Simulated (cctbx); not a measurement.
# Bonding in the diffraction of Mg₂Ge

Mg₂Ge, cubic, space group Fm3̄m (No. 225); a = 6.418 Å. Static structure factors of the conventional cell, from a density by PBE in GPAW (a 450 eV cutoff and 6 × 6 × 6 k-points), are set against those of free spherical atoms at the same places. The cell and the atoms were relaxed with PBE first. The right panel gives the relative changes of the structure factors for X-rays and for electrons, without the weakest reflections.

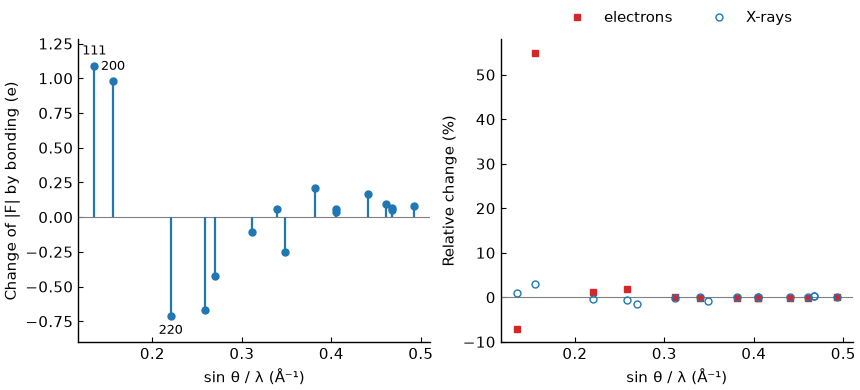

Among the reflections shown the largest change is on 111: |F| goes from 112.53 to 113.62 e, a change of +1.0 %. Past 0.31 Å⁻¹ no reflection shown changes by more than 0.26 e. Bonding rearranges the outer electrons, which are spread out and therefore scatter to small angles alone. Electrons feel the nuclei and the electrons together, and at low angles the two nearly cancel, so the same change of density weighs more: for electrons the structure factor of 200 changes by 54.9 %, for X-rays by 2.9 %.

| reflection | d (Å) | free atoms (e) | crystal (e) | change (e) |
| --- | --- | --- | --- | --- |
| 111 | 3.705 | 112.53 | 113.62 | 1.090 |
| 200 | 3.209 | 33.78 | 34.76 | 0.979 |
| 220 | 2.269 | 166.77 | 166.06 | −0.712 |
| 311 | 1.935 | 93.84 | 93.18 | −0.666 |
| 222 | 1.853 | 29.89 | 29.46 | −0.425 |
| 400 | 1.604 | 144.94 | 144.84 | −0.106 |
| 331 | 1.472 | 83.23 | 83.29 | 0.056 |
| 420 | 1.435 | 27.67 | 27.42 | −0.253 |

Values given without a source come from calculations.

Wall times in the study that this comes from, which may hold more runs than are used here (Mg2Ge), on shared hosts:

| program | run | level | atoms | k-mesh | cutoff | hardware | wall time |
| --- | --- | --- | --- | --- | --- | --- | --- |
| GPAW | SCF and density | PBE | 3 | 6×6×6 | 450 eV | 4 MPI ranks of Arm Neoverse V1 | 6.3 s |
| cctbx | structure factors | – | – | – | – | 1 thread of Arm Neoverse V1 | 0.29 s |

Each time is that of one step. Some steps read the files of earlier runs, which need not all be listed here.
